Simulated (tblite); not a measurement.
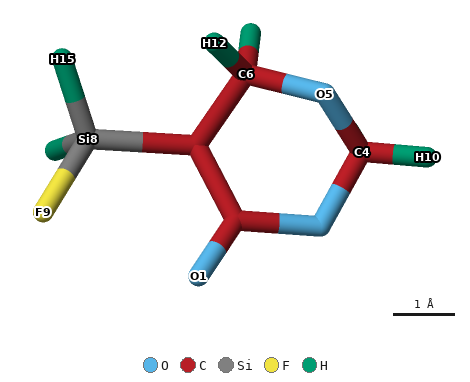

Figure 1. The input geometry (stick view, seen at a tilt; atoms are numbered from 1 in the order of the input). Bond lengths as drawn: C–C 1.48 to 1.49 Å, C–H 1.09 to 1.12 Å, C–O 1.27 to 1.44 Å, C–Si 1.80 Å, F–Si 1.68 Å and H–Si 1.46 to 1.50 Å.

# Geometry relaxation, with input and output: C$_{4}$H$_{6}$FO$_{3}$Si (part 1 of 3)

The run: geometry relaxation of C$_{4}$H$_{6}$FO$_{3}$Si, multiplicity 2, SMILES O=C1OCOC[C]1[SiH2]F. Method and program: GFN2-xTB geometry optimisation, gas phase (tblite 0.8.0).

It belongs to a series of runs on one base structure; here: H added to sp2 C.

## Log
```
step      E/eV     max force
  0    -823.47043    4.395
  1    -823.89176    3.649
  2    -824.04456    1.121
  3    -824.11540    0.733
  4    -824.18966    0.586
  5    -824.21861    0.598
  6    -824.27205    0.517
  7    -824.30438    0.399
  8    -824.33015    0.359
  9    -824.34411    0.284
 10    -824.35629    0.239
 11    -824.37041    0.347
 12    -824.38959    0.442
 13    -824.40734    0.362
 14    -824.41908    0.235
 15    -824.42588    0.210
 16    -824.43187    0.265
 17    -824.43839    0.264
 18    -824.44349    0.175
 19    -824.44604    0.098
 20    -824.44713    0.123
 21    -824.44802    0.086
 22    -824.44915    0.101
 23    -824.45054    0.085
 24    -824.45115    0.083
 25    -824.45170    0.061
 26    -824.45221    0.073
 27    -824.45268    0.058
 28    -824.45302    0.046
 29    -824.45330    0.044
 30    -824.45359    0.045
 31    -824.45390    0.049
 32    -824.45417    0.039
 33    -824.45438    0.044
 34    -824.45462    0.047
 35    -824.45493    0.052
 36    -824.45529    0.047
 37    -824.45567    0.063
 38    -824.45612    0.096
 39    -824.45680    0.122
 40    -824.45780    0.131
 41    -824.45891    0.109
 42    -824.45979    0.069
 43    -824.46042    0.060
 44    -824.46099    0.061
 45    -824.46172    0.079
 46    -824.46275    0.135
 47    -824.46404    0.127
 48    -824.46568    0.279
 49    -824.46813    0.167
 50    -824.47332    0.316
 51    -824.47658    0.310
 52    -824.48017    0.249
 53    -824.48440    0.155
 54    -824.48816    0.178
 55    -824.49023    0.118
 56    -824.49269    0.143
 57    -824.49478    0.118
 58    -824.49625    0.092
 59    -824.49739    0.072
 60    -824.49811    0.088
 61    -824.49873    0.064
 62    -824.49935    0.062
 63    -824.50005    0.070
 64    -824.50068    0.056
 65    -824.50121    0.051
 66    -824.50163    0.040
 67    -824.50199    0.045
 68    -824.50233    0.060
 69    -824.50275    0.063
 70    -824.50333    0.093
 71    -824.50412    0.077
 72    -824.50493    0.061
 73    -824.50542    0.072
 74    -824.50575    0.063
 75    -824.50616    0.046
 76    -824.50661    0.049
 77    -824.50701    0.040
 78    -824.50725    0.051
 79    -824.50745    0.049
 80    -824.50770    0.037
 81    -824.50809    0.043
 82    -824.50854    0.064
 83    -824.50904    0.064
 84    -824.50957    0.061
 85    -824.51006    0.047
 86    -824.51037    0.062
 87    -824.51050    0.045
 88    -824.51071    0.037
 89    -824.51090    0.044
 90    -824.51126    0.052
 91    -824.51191    0.068
 92    -824.51289    0.080
 93    -824.51436    0.081
 94    -824.51642    0.097
 95    -824.51791    0.205
 96    -824.51297    0.423
 97    -824.52108    0.099
 98    -824.52242    0.083
 99    -824.51964    0.391
100    -824.52523    0.090
101    -824.52637    0.091
102    -824.52500    0.344
103    -824.52885    0.092
104    -824.52984    0.089
105    -824.53285    0.185
106    -824.53404    0.087
107    -824.53472    0.061
108    -824.53577    0.082
109    -824.53757    0.095
110    -824.54013    0.120
111    -824.54349    0.145
112    -824.54576    0.219
113    -824.54789    0.131
114    -824.54983    0.158
115    -824.55155    0.139
116    -824.55341    0.124
117    -824.55615    0.125
118    -824.55807    0.129
119    -824.56037    0.120
120    -824.56326    0.170
121    -824.56739    0.180
122    -824.56869    0.324
123    -824.57401    0.178
124    -824.57637    0.150
125    -824.58134    0.106
126    -824.58506    0.245
127    -824.58954    0.275
128    -824.59519    0.258
129    -824.58844    0.502
130    -824.60030    0.156
131    -824.60307    0.170
132    -824.60831    0.249
133    -824.61299    0.211
134    -824.62273    0.169
135    -824.62839    0.304
136    -824.62254    1.051
137    -824.64056    0.237
138    -824.64465    0.161
139    -824.65017    0.170
140    -824.65797    0.158
141    -824.65946    0.181
142    -824.66040    0.154
143    -824.66130    0.166
144    -824.66266    0.121
145    -824.66367    0.113
146    -824.66489    0.103
147    -824.66714    0.081
148    -824.66852    0.081
149    -824.66997    0.076
150    -824.67095    0.103
151    -824.67190    0.120
152    -824.67274    0.101
153    -824.67339    0.064
154    -824.67378    0.047
155    -824.67405    0.044
156    -824.67424    0.041
157    -824.67443    0.031
158    -824.67457    0.024
159    -824.67467    0.022
160    -824.67473    0.017
161    -824.67477    0.012
162    -824.67481    0.010
```

## Trajectory as extended XYZ (Å, eV, eV/Å), 32 of the 163 frames kept, from step=0 to step=162
```
15
Properties=species:S:1:pos:R:3:forces:R:3 step=0 energy=-823.47043
O    -0.9632   -2.2136   -0.5939    2.8740   3.2550  -0.6780
C    -0.1481   -1.2539   -0.7196   -0.8320  -2.1340  -0.4040
O     1.1799   -1.4955   -1.1602   -0.9060   0.2620   0.4720
C     2.1434   -0.4783   -0.8403   -2.1230   0.6640   0.1030
O     1.7990   -0.0127    0.4362    1.0110  -0.1420   0.6390
C     0.6093    0.7309    0.4528   -0.0240   0.2420  -0.3570
C    -0.4749    0.1480   -0.3919    1.9380  -2.4200   0.5130
Si   -2.1852    0.5449   -0.0006   -3.4630  -0.2910  -0.4530
F    -3.1928   -0.7834    0.2428    1.2000   1.7610  -0.1200
H     3.1679   -0.8503   -0.9166   -0.4090  -0.2630   0.3480
H     2.0170    0.4054   -1.5118    0.1130  -0.4400  -0.3080
H     0.2371    0.8044    1.5068    0.6570   0.0530  -0.6530
H     0.8452    1.7346    0.0468   -0.1690   0.1810   0.3290
H    -2.7692    1.2389   -1.1898    0.1530  -0.4040   0.3890
H    -2.2699    1.4885    1.1118   -0.0220  -0.3250   0.1800
15
Properties=species:S:1:pos:R:3:forces:R:3 step=5 energy=-824.21861
O    -0.8956   -2.1720   -0.6564   -0.1100  -0.3900  -0.4400
C    -0.1024   -1.2645   -0.7474   -0.2610  -0.0580   0.1770
O     1.1762   -1.4908   -1.1492   -0.0620   0.0830   0.0560
C     2.0715   -0.4586   -0.8226    0.0360   0.1170  -0.1710
O     1.8453    0.0124    0.4573   -0.0760   0.1860  -0.1720
C     0.6328    0.7310    0.4452   -0.0890   0.2110   0.1740
C    -0.4600    0.0571   -0.2981    0.4430  -0.0160   0.0880
Si   -2.2419    0.5627   -0.0395    0.0410  -0.0340  -0.0010
F    -3.1621   -0.7079    0.2522   -0.0570   0.1560   0.0480
H     3.0683   -0.8709   -0.8793    0.3460  -0.2890   0.0910
H     2.0016    0.3745   -1.5494   -0.1560  -0.0510  -0.0890
H     0.2986    0.8199    1.4745    0.1800   0.1640   0.4410
H     0.8245    1.7518    0.0686   -0.1150   0.0270  -0.0690
H    -2.7826    1.2218   -1.2061   -0.0630  -0.0110  -0.2460
H    -2.2787    1.4415    1.1224   -0.0590  -0.0960   0.1130
15
Properties=species:S:1:pos:R:3:forces:R:3 step=10 energy=-824.35629
O    -0.8989   -2.2184   -0.8079   -0.1040   0.2000  -0.0800
C    -0.1188   -1.2978   -0.7228   -0.0870   0.1090  -0.0720
O     1.1656   -1.4847   -1.1280    0.1760  -0.0910   0.1270
C     2.0739   -0.4526   -0.8363   -0.0370   0.0290   0.0570
O     1.8776    0.0798    0.4307   -0.0150   0.0470  -0.0230
C     0.6401    0.7590    0.4876    0.0050  -0.1040  -0.0950
C    -0.4476    0.0167   -0.2075    0.0050  -0.0350   0.2200
Si   -2.2271    0.5852   -0.0675   -0.0170  -0.0260   0.1730
F    -3.1777   -0.6492    0.2688   -0.1270  -0.0940  -0.0300
H     3.0644   -0.9197   -0.8449   -0.0430   0.1820  -0.1140
H     1.9704    0.3476   -1.6012    0.1720  -0.1550   0.0300
H     0.3887    0.8756    1.5542    0.1340   0.0180  -0.1620
H     0.7712    1.7775    0.0629   -0.1670  -0.1320   0.0400
H    -2.7872    1.1970   -1.2623    0.1260  -0.0380  -0.0320
H    -2.2988    1.3920    1.1467   -0.0220   0.0900  -0.0400
15
Properties=species:S:1:pos:R:3:forces:R:3 step=16 energy=-824.43187
O    -0.9504   -2.1538   -0.9605    0.0000   0.1000  -0.0670
C    -0.1368   -1.2873   -0.7261    0.1220  -0.0240   0.0550
O     1.1762   -1.5093   -1.0476   -0.0150  -0.0080  -0.0470
C     2.0810   -0.4576   -0.8323    0.0340  -0.0520  -0.0280
O     1.9094    0.1416    0.4047    0.1110   0.0250   0.0010
C     0.6450    0.7515    0.5052    0.0160   0.0150   0.0370
C    -0.4558   -0.0352   -0.0903   -0.1090   0.0520  -0.0840
Si   -2.2346    0.5632   -0.0299   -0.0430  -0.0070   0.0240
F    -3.2414   -0.6408    0.2643   -0.0020   0.0120   0.0080
H     3.0833   -0.8917   -0.8601   -0.0090  -0.0720   0.0820
H     1.9999    0.2879   -1.6446   -0.1560   0.0320  -0.0520
H     0.4934    0.9177    1.5759   -0.1030  -0.0340   0.1050
H     0.6650    1.7571    0.0473    0.0280   0.0550  -0.1090
H    -2.7093    1.1485   -1.2887    0.1660  -0.0940   0.1840
H    -2.3293    1.4162    1.1551   -0.0370   0.0000  -0.1080
15
Properties=species:S:1:pos:R:3:forces:R:3 step=21 energy=-824.44802
O    -0.9619   -2.1122   -1.0143    0.0210   0.0090  -0.0190
C    -0.1298   -1.2781   -0.7262   -0.0540  -0.0080  -0.0550
O     1.1819   -1.5181   -1.0290   -0.0400   0.0050   0.0310
C     2.0836   -0.4597   -0.8344   -0.0300   0.0030   0.0170
O     1.9239    0.1642    0.3942   -0.0340  -0.0010   0.0010
C     0.6493    0.7569    0.5130   -0.0050   0.0160  -0.0150
C    -0.4528   -0.0403   -0.0682    0.0530  -0.0290  -0.0200
Si   -2.2347    0.5427   -0.0052    0.0570  -0.0650   0.0010
F    -3.2651   -0.6435    0.2684    0.0120  -0.0180   0.0530
H     3.0841   -0.8985   -0.8496   -0.0020   0.0120  -0.0110
H     1.9749    0.2698   -1.6617   -0.0160  -0.0190   0.0210
H     0.4987    0.9192    1.5879   -0.0130   0.0330  -0.0450
H     0.6450    1.7526    0.0271    0.0550   0.0250   0.0570
H    -2.6525    1.1213   -1.2704    0.0240   0.0110  -0.0720
H    -2.3490    1.4316    1.1408   -0.0300   0.0250   0.0540
15
Properties=species:S:1:pos:R:3:forces:R:3 step=26 energy=-824.45221
O    -0.9679   -2.1040   -1.0350   -0.0120   0.0290  -0.0190
C    -0.1332   -1.2763   -0.7372   -0.0010   0.0070   0.0250
O     1.1789   -1.5240   -1.0214    0.0400  -0.0270   0.0010
C     2.0779   -0.4624   -0.8306    0.0040   0.0010   0.0000
O     1.9234    0.1660    0.3960   -0.0150  -0.0220   0.0080
C     0.6503    0.7619    0.5093    0.0060   0.0020   0.0040
C    -0.4471   -0.0394   -0.0742   -0.0130   0.0430   0.0080
Si   -2.2288    0.5325    0.0012   -0.0420   0.0600  -0.0020
F    -3.2611   -0.6497    0.2884    0.0360  -0.0010   0.0260
H     3.0803   -0.8966   -0.8493   -0.0060   0.0050  -0.0170
H     1.9596    0.2632   -1.6593    0.0070   0.0000   0.0100
H     0.4889    0.9284    1.5814    0.0020  -0.0120   0.0010
H     0.6609    1.7639    0.0363   -0.0070  -0.0150  -0.0140
H    -2.6248    1.1109   -1.2753   -0.0040  -0.0260  -0.0090
H    -2.3618    1.4335    1.1422    0.0040  -0.0420  -0.0220
15
Properties=species:S:1:pos:R:3:forces:R:3 step=31 energy=-824.45390
O    -0.9729   -2.0888   -1.0509   -0.0160   0.0160   0.0030
C    -0.1341   -1.2709   -0.7374    0.0000   0.0120  -0.0290
O     1.1801   -1.5299   -1.0131   -0.0370   0.0270   0.0120
C     2.0759   -0.4656   -0.8281    0.0080  -0.0050   0.0080
O     1.9209    0.1611    0.3993    0.0300   0.0070   0.0090
C     0.6513    0.7639    0.5099    0.0030  -0.0110   0.0070
C    -0.4475   -0.0324   -0.0755    0.0010  -0.0200  -0.0150
Si   -2.2315    0.5378   -0.0013    0.0300  -0.0350  -0.0180
F    -3.2480   -0.6527    0.3068    0.0080  -0.0080   0.0030
H     3.0796   -0.8947   -0.8541    0.0120  -0.0110   0.0110
H     1.9544    0.2601   -1.6557   -0.0150   0.0070   0.0010
H     0.4883    0.9300    1.5812    0.0030   0.0010   0.0140
H     0.6651    1.7644    0.0350    0.0080   0.0020  -0.0090
H    -2.6184    1.0987   -1.2871   -0.0340  -0.0120  -0.0040
H    -2.3676    1.4270    1.1436   -0.0010   0.0310   0.0070
15
Properties=species:S:1:pos:R:3:forces:R:3 step=37 energy=-824.45567
O    -0.9889   -2.0636   -1.0681    0.0500   0.0220  -0.0320
C    -0.1391   -1.2578   -0.7501   -0.0030  -0.0220   0.0370
O     1.1754   -1.5301   -1.0054    0.0070  -0.0200  -0.0300
C     2.0762   -0.4680   -0.8209   -0.0220  -0.0170  -0.0080
O     1.9273    0.1564    0.4085   -0.0350  -0.0090  -0.0200
C     0.6581    0.7630    0.5136   -0.0060   0.0190   0.0010
C    -0.4425   -0.0221   -0.0834    0.0060   0.0190   0.0090
Si   -2.2288    0.5356   -0.0066   -0.0170  -0.0020   0.0140
F    -3.2249   -0.6645    0.3296   -0.0100  -0.0150   0.0040
H     3.0796   -0.8991   -0.8535   -0.0230   0.0040  -0.0020
H     1.9434    0.2606   -1.6455    0.0360  -0.0080   0.0150
H     0.4867    0.9301    1.5835    0.0150   0.0070   0.0010
H     0.6789    1.7614    0.0332    0.0140   0.0110   0.0260
H    -2.6358    1.0737   -1.2962   -0.0230  -0.0160   0.0080
H    -2.3703    1.4323    1.1337    0.0110   0.0260  -0.0230
15
Properties=species:S:1:pos:R:3:forces:R:3 step=42 energy=-824.45979
O    -1.0127   -1.9964   -1.1365    0.0390   0.0290   0.0250
C    -0.1458   -1.2298   -0.7688   -0.0090   0.0060  -0.0420
O     1.1657   -1.5372   -0.9989   -0.0330   0.0560  -0.0240
C     2.0700   -0.4807   -0.8087    0.0440   0.0050   0.0090
O     1.9274    0.1363    0.4245    0.0080   0.0050   0.0070
C     0.6717    0.7701    0.5237   -0.0290  -0.0150  -0.0020
C    -0.4331    0.0037   -0.0892   -0.0470  -0.0400   0.0110
Si   -2.2330    0.5239   -0.0118   -0.0050  -0.0070  -0.0130
F    -3.1766   -0.7010    0.3857   -0.0100   0.0200   0.0520
H     3.0699   -0.9137   -0.8480    0.0450  -0.0320   0.0040
H     1.9415    0.2594   -1.6225    0.0160  -0.0240  -0.0310
H     0.5009    0.9396    1.5930   -0.0250  -0.0110   0.0070
H     0.7180    1.7698    0.0483    0.0000   0.0120   0.0040
H    -2.7002    0.9937   -1.3058    0.0130  -0.0150  -0.0090
H    -2.3681    1.4703    1.0876   -0.0070   0.0110   0.0020
15
Properties=species:S:1:pos:R:3:forces:R:3 step=47 energy=-824.46404
O    -1.0341   -1.9024   -1.2341   -0.0250  -0.0260   0.0010
C    -0.1540   -1.1858   -0.8013    0.0050  -0.0110   0.0170
O     1.1522   -1.5296   -0.9971    0.0060  -0.0280  -0.0310
C     2.0780   -0.4921   -0.7945   -0.0520  -0.0090  -0.0360
O     1.9315    0.1261    0.4378   -0.0030   0.0000  -0.0290
C     0.6785    0.7736    0.5371    0.0310  -0.0060   0.0050
C    -0.4352    0.0191   -0.0740    0.0540   0.0360  -0.0580
Si   -2.2461    0.5072   -0.0116    0.0070  -0.0290   0.0080
F    -3.1353   -0.7265    0.4823    0.0100   0.0730   0.0420
H     3.0733   -0.9431   -0.8359   -0.0640   0.0250   0.0550
H     1.9520    0.2389   -1.6167    0.1090   0.0640   0.0140
H     0.5116    0.9468    1.6067   -0.0220  -0.0270   0.0010
H     0.7451    1.7753    0.0648   -0.0480  -0.0340  -0.0010
H    -2.7437    0.8853   -1.3239    0.0180  -0.0300   0.0190
H    -2.3784    1.5151    1.0329   -0.0260   0.0000  -0.0070
```

Run time: the GFN2-xTB geometry optimisation behind this (15 atoms in its input) took 0.93 s (wall time) on one thread of Arm Neoverse V2, with a peak memory of 0.18 GiB. The host was shared with other jobs.
